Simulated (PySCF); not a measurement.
# Si2N2H6S: spin–spin coupling calculation

Si2N2H6S, computed with WP04/aug-cc-pVDZ indirect spin-spin coupling, non-relativistic, gas phase (PySCF 2.14.0).

Some settings of this run were made unusual or wrong on purpose. The geometry comes from this level: GFN2-xTB, altered. Figures and captions count atoms from 1; the log counts them from 0 in places.

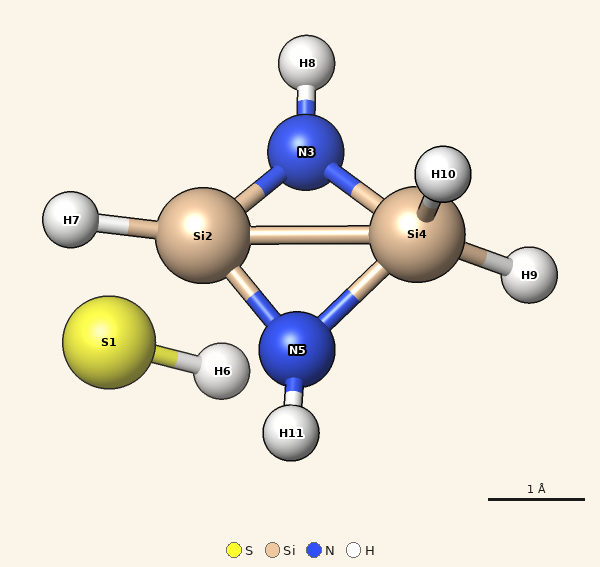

Fig. 1: The input geometry (ball-and-stick view, seen at a tilt; atoms are numbered from 1 in the order of the input). Sticks are drawn by distance; a stretched bond gets none, so the picture shows separate pieces. Bond lengths as drawn: H–N 1.00 Å, H–S 1.32 Å, H–Si 1.41 to 1.46 Å, N–Si 1.57 to 1.74 Å and Si–Si 2.25 Å.

### The input
```
{"job": {"kind": "j", "xc": "WP04", "basis": "aug-cc-pVDZ", "scf": {"max_cycle": 81}}, "charge": 0, "multiplicity": 1}
S      2.684675     0.724630     0.141001
Si    -0.002849     0.618783     0.837510
N     -0.072044    -0.948195     0.712133
Si    -1.309339    -0.650729    -0.478416
N     -0.500158     0.884690    -0.627528
H      2.596688    -0.078389    -0.906334
H      0.473244     1.478348     1.852805
H      0.061855    -1.707895     1.351828
H     -1.178476    -1.490331    -1.662130
H     -2.651419    -0.553546     0.080568
H     -0.716951     1.700878    -1.166668
```

The first line tells a small driver script what to run in PySCF; the rest is the geometry in Å.

Launch command:
```bash
OMP_NUM_THREADS=1 python <driver script> task.json out
```

### Output
```
final grid: 89816 points
cycle   1  E = -1102.8323346402  dE =  1.073e+00  |g| = 1.054e+00  |ddm| = 9.635e+00
cycle   2  E = -1100.4342695747  dE =  2.398e+00  |g| = 2.403e+00  |ddm| = 6.992e+00
cycle   3  E = -1102.9717291457  dE = -2.537e+00  |g| = 6.356e-01  |ddm| = 5.868e+00
cycle   4  E = -1103.1081954131  dE = -1.365e-01  |g| = 1.132e-01  |ddm| = 1.623e+00
cycle   5  E = -1103.1114038306  dE = -3.208e-03  |g| = 5.680e-02  |ddm| = 5.747e-01
cycle   6  E = -1103.1122974931  dE = -8.937e-04  |g| = 1.845e-02  |ddm| = 1.655e-01
cycle   7  E = -1103.1124387917  dE = -1.413e-04  |g| = 2.361e-03  |ddm| = 4.783e-02
cycle   8  E = -1103.1124403046  dE = -1.513e-06  |g| = 1.501e-03  |ddm| = 8.629e-03
cycle   9  E = -1103.1124408708  dE = -5.662e-07  |g| = 4.928e-04  |ddm| = 3.354e-03
cycle  10  E = -1103.1124409235  dE = -5.270e-08  |g| = 1.417e-04  |ddm| = 1.081e-03
cycle  11  E = -1103.1124409297  dE = -6.280e-09  |g| = 3.087e-05  |ddm| = 3.574e-04
cycle  12  E = -1103.1124409301  dE = -3.292e-10  |g| = 5.601e-06  |ddm| = 9.783e-05
converged SCF energy = -1103.1124409301

Indirect spin-spin couplings (Hz)
  i      j    bonds     total        FC       PSO       DSO        SD
  0 S    1 Si   1     -0.175     0.089     1.834    -0.016    -2.082
  0 S    2 N    2     -1.208    -0.826    -0.107    -0.003    -0.271
  0 S    3 Si   3     -0.982    -0.675    -0.146     0.011    -0.171
  0 S    4 N    2     -1.204    -0.821    -0.108    -0.003    -0.272
  0 S    5 H    1     11.320     6.597     4.646     0.077         -
  0 S    6 H    2      1.214     1.984    -0.813     0.044         -
  0 S    7 H    3     -0.046    -0.179     0.172    -0.039         -
  0 S    8 H    4     -0.191    -0.128    -0.031    -0.033         -
  0 S    9 H    4      0.394     0.569    -0.081    -0.094         -
  0 S   10 H    3     -0.049    -0.183     0.172    -0.038         -
  1 Si   2 N    1     34.995    38.498    -3.337     0.066    -0.232
  1 Si   3 Si   2    -12.696   -12.864    -0.062     0.020     0.211
  1 Si   4 N    1     36.117    39.622    -3.351     0.066    -0.220
  1 Si   5 H    2      0.951     0.505     0.424    -0.015     0.036
  1 Si   6 H    1   -318.569  -318.387     0.570    -0.487    -0.266
  1 Si   7 H    2     -5.381    -6.136     0.458     0.494    -0.197
  1 Si   8 H    3     -4.215    -4.736     0.018     0.462     0.041
  1 Si   9 H    3      1.364     1.132     0.072     0.127     0.034
  1 Si  10 H    2     -6.163    -6.924     0.444     0.506    -0.189
  2 N    3 Si   1      8.896    10.162    -1.463     0.059     0.138
  2 N    4 N    2      6.854     7.016    -0.236     0.000     0.074
  2 N    5 H    3     -0.076     0.036    -0.000    -0.102    -0.010
  2 N    6 H    2     -3.011    -3.249    -0.051     0.271     0.018
  2 N    7 H    1    -98.013   -94.882    -2.208    -0.517    -0.405
  2 N    8 H    2     -2.367    -2.453     0.004     0.082     0.001
  2 N    9 H    2     -0.839    -0.995     0.017     0.107     0.032
  2 N   10 H    3     -8.785    -8.893    -0.208     0.334    -0.017
  3 Si   4 N    1      9.243    10.514    -1.467     0.059     0.136
  3 Si   5 H    4      0.525     0.572    -0.034    -0.027     0.014
  3 Si   6 H    3     -0.485    -0.947    -0.122     0.544     0.041
  3 Si   7 H    2     -0.645    -0.816     0.087     0.405    -0.321
  3 Si   8 H    1   -229.782  -230.219     1.019    -0.361    -0.221
  3 Si   9 H    1   -214.007  -214.486     1.035    -0.385    -0.172
  3 Si  10 H    2     -0.845    -1.016     0.083     0.407    -0.320
  4 N    5 H    3     -0.057     0.053    -0.001    -0.099    -0.010
  4 N    6 H    2     -3.167    -3.406    -0.048     0.270     0.017
  4 N    7 H    3     -8.958    -9.067    -0.207     0.335    -0.018
  4 N    8 H    2     -2.327    -2.416     0.004     0.084     0.001
  4 N    9 H    2     -0.901    -1.055     0.016     0.106     0.031
  4 N   10 H    1    -99.363   -96.240    -2.197    -0.520    -0.407
  5 H    6 H    3     -0.834     0.393     0.420    -1.647         -
  5 H    7 H    4      0.200     0.087     0.418    -0.304         -
  5 H    8 H    5      0.473     0.042    -0.223     0.654         -
  5 H    9 H    5     -0.836    -0.133     0.421    -1.124         -
  5 H   10 H    4      0.200     0.087     0.408    -0.295         -
  6 H    7 H    3     -2.634    -1.789     0.795    -1.640         -
  6 H    8 H    4      2.198     3.769     0.738    -2.308         -
  6 H    9 H    4     -1.757    -0.765     0.424    -1.416         -
  6 H   10 H    3     -2.654    -1.806     0.806    -1.654         -
  7 H    8 H    3     -1.359    -0.743     0.868    -1.483         -
  7 H    9 H    3     -1.340    -0.809     0.780    -1.311         -
  7 H   10 H    4      7.474     8.736     2.044    -3.306         -
  8 H    9 H    2     32.767    34.660     0.546    -2.438         -
  8 H   10 H    3     -1.322    -0.719     0.854    -1.457         -
  9 H   10 H    3     -1.387    -0.835     0.804    -1.355         -
```

### Outcome

```csv
quantity,value
outcome,converged
total energy,−1103.112441 hartree
HOMO,−5.92 eV
LUMO,−3.41 eV
dipole moment,8.57 D
hardware,"1 CPU thread, shared host"
wall time,30 s
peak memory,0.8 GiB
```

### Diagnosis

Some settings of this run were drawn to be unusual or wrong. It converged; results that depend on the unusual settings are not reference values.

Hardware: one thread of Arm Neoverse V2. The machine was shared with other jobs.
